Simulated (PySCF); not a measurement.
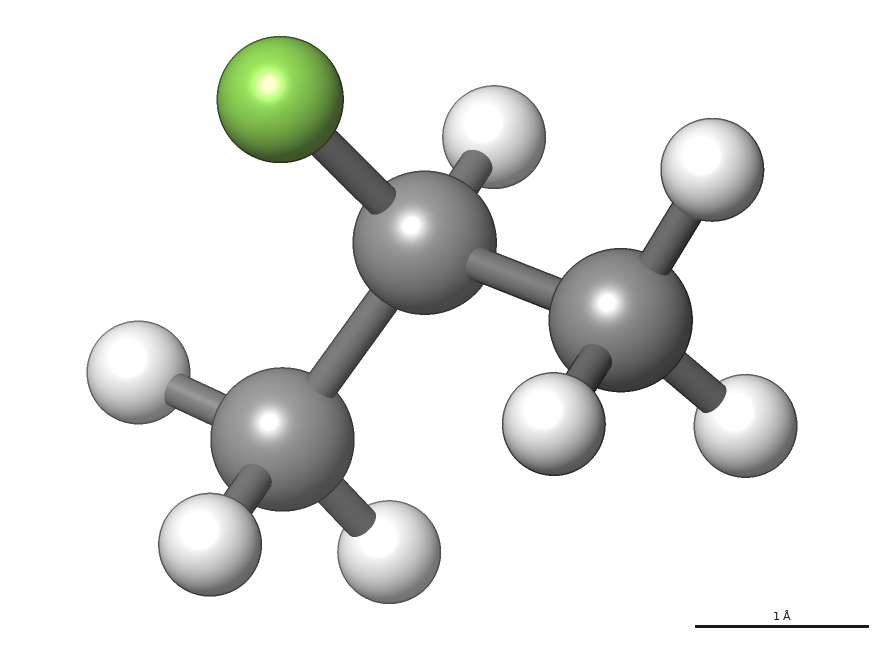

Rendered structure (ball-and-stick style). Every bond is drawn as one stick, whatever its order. Colours: carbon grey, fluorine green, hydrogen white.

> What is the molecular formula?

C3H7F, 11 atoms: 3 carbon, 7 hydrogen and 1 fluorine.

> Give a SMILES string for it.

CC(C)F

> How many sets of symmetry-equivalent atoms are there?

7: 2 C, 1 C, 1 F, 2 H, 2 H, 2 H, 1 H.

> Name functional groups in it.

Among them: C–F bond.

> Which point group does it belong to?

Cs.

The parts below concern this one geometry. Atoms keep their numbers from picture to picture. The computed structure is the end point of a PBE0-D3(BJ)/def2-SVP optimisation. No frequency run is at hand to confirm it as a minimum.

**Shape**

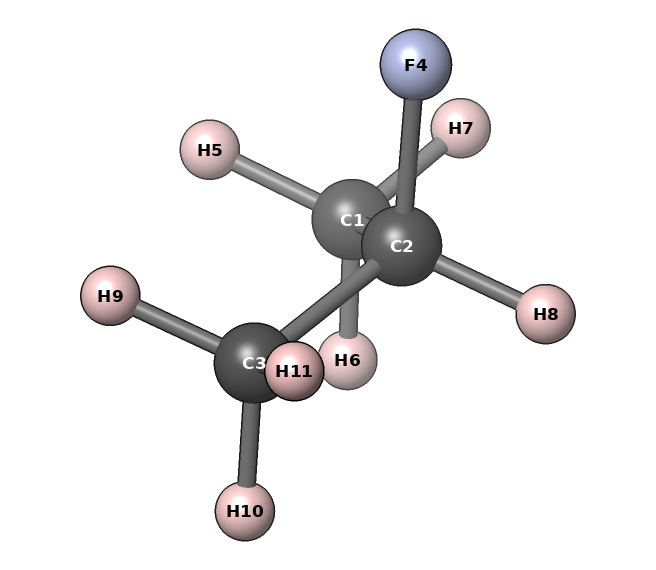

C1 lies behind C2. The molecule seen a little off the C2–C1 bond, C2 in front. Atoms fade into the background with distance from the viewer. No frequency run is at hand to confirm it as a minimum.

> What is the torsion angle F4–C2–C1–H5? The sign is positive where the front bond must turn clockwise to cover the back bond.

−63°, synclinal (gauche). The bonds about C2–C1 are staggered.

**NMR shielding**

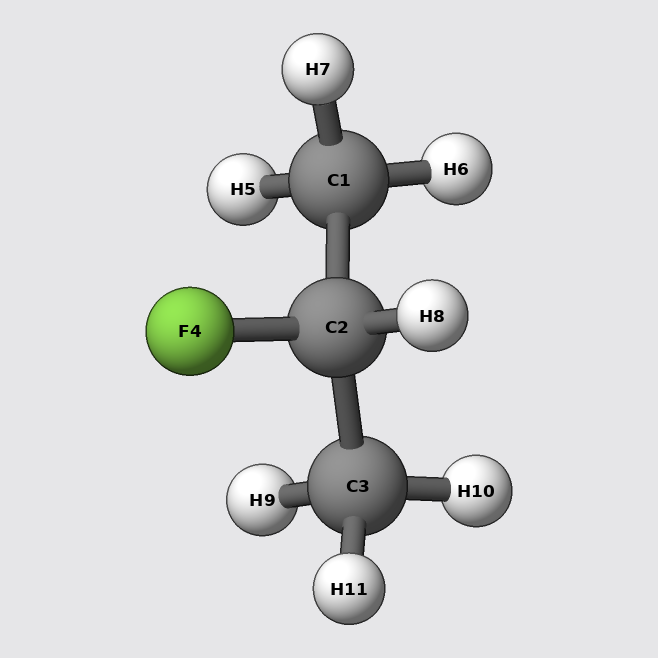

No frequency run is at hand to confirm it as a minimum. Method: GIAO PBE0/pcSseg-1 NMR shielding, non-relativistic, IEF-PCM chloroform (PySCF 2.14.0). Principal shieldings σ11 ≤ σ22 ≤ σ33, span Ω = σ33 − σ11, skew κ = 3(σiso − σ22)/Ω.

Give the shielding tensors of the F atoms.

| atom | σ11 | σ22 | σ33 | σiso | Ω | κ |
| --- | --- | --- | --- | --- | --- | --- |
| F4 | 353.5 | 378.2 | 396.1 | 375.9 | 42.6 | −0.16 |

Shieldings and span in ppm.

**Excitation**

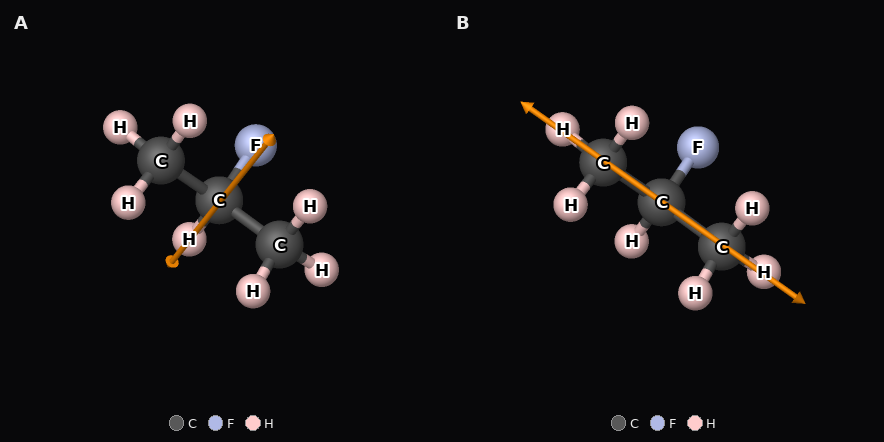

The double arrows show the directions of two transition dipoles from the ground state (lengths mean nothing). No frequency run is at hand to confirm it as a minimum. Method: TDDFT PBE0/def2-SVPD, vertical, IEF-PCM chloroform (non-equilibrium linear response), core orbitals frozen in the response (PySCF 2.14.0).

> One belongs to singlet state 2 and one to singlet state 3. Which is which?

A: state 3, 9.66 eV (128 nm), oscillator strength 0.19, mainly HOMO → LUMO+2 (weight 0.93).
B: state 2, 9.05 eV (137 nm), oscillator strength 0.052, mainly HOMO−1 → LUMO (weight 0.98).

**Polarisability**

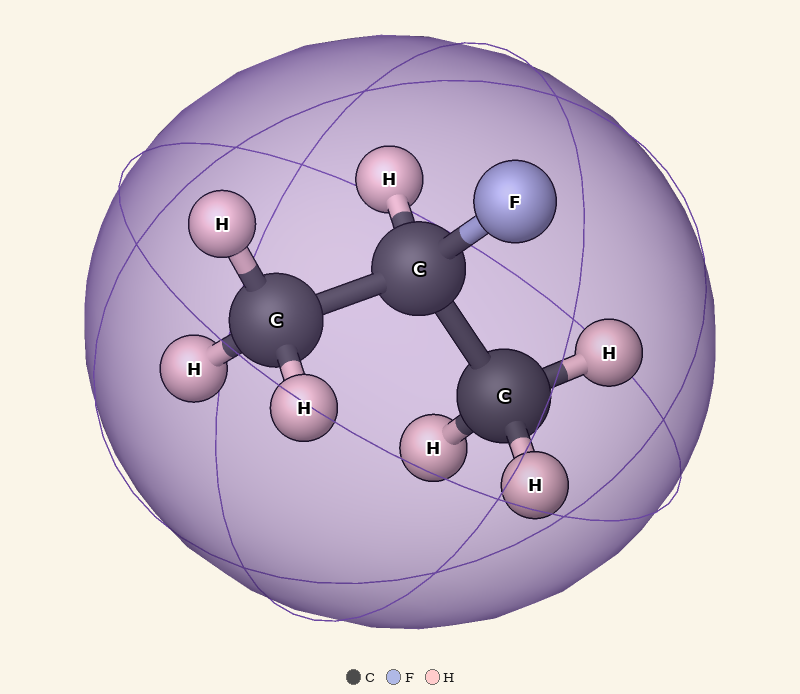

The ellipsoid shows the static dipole polarisability: its half-axes are proportional to the principal values. No frequency run is at hand to confirm it as a minimum. Method: PBE0/def2-SVPD (PySCF 2.14.0).

> How large and how anisotropic is the polarisability?

Principal values 38.3, 39.7, 43.7 bohr³; mean 40.6 bohr³ (6.01 Å³); anisotropy 4.8 bohr³, so the longest axis is 1.14 times the shortest.

**Charges**

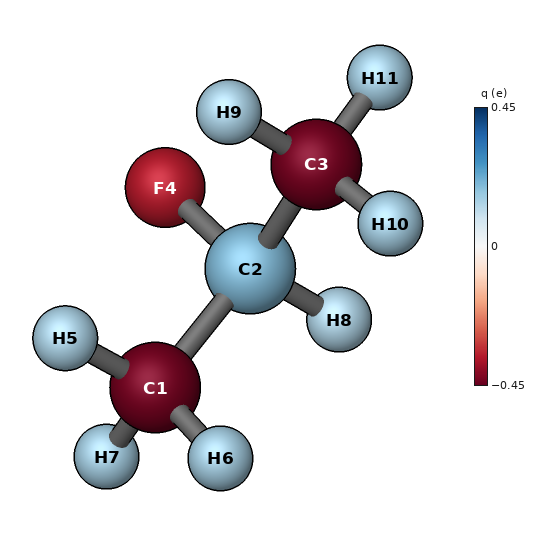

Atoms are coloured by their IAO charges. No frequency run is at hand to confirm it as a minimum. Properties computed with PBE0/pcSseg-1 in chloroform (IEF-PCM) (PySCF 2.14.0).

> Which atom carries the highest charge (most positive or least negative)?

C2 (0.20 e).

> And the lowest?

C1, C3 (−0.43 e).

Give the IAO charges atom by atom.

| atom | value (e) |
| --- | --- |
| C1 | −0.43 |
| C2 | 0.20 |
| C3 | −0.43 |
| F4 | −0.35 |
| H5 | 0.14 |
| H6 | 0.15 |
| H7 | 0.15 |
| H8 | 0.13 |
| H9 | 0.14 |
| H10 | 0.15 |
| H11 | 0.15 |

Wall-clock times with 11 atoms in the input: PBE0/pcSseg-1 NMR shielding, 19 s; PBE0-D3(BJ)/def2-SVP geometry optimisation, 20 s; TDDFT PBE0/def2-SVPD (2 runs), 24 to 28 s each. They ran on one thread (processor not recorded). The times give a sense of scale, and aren't a controlled comparison.
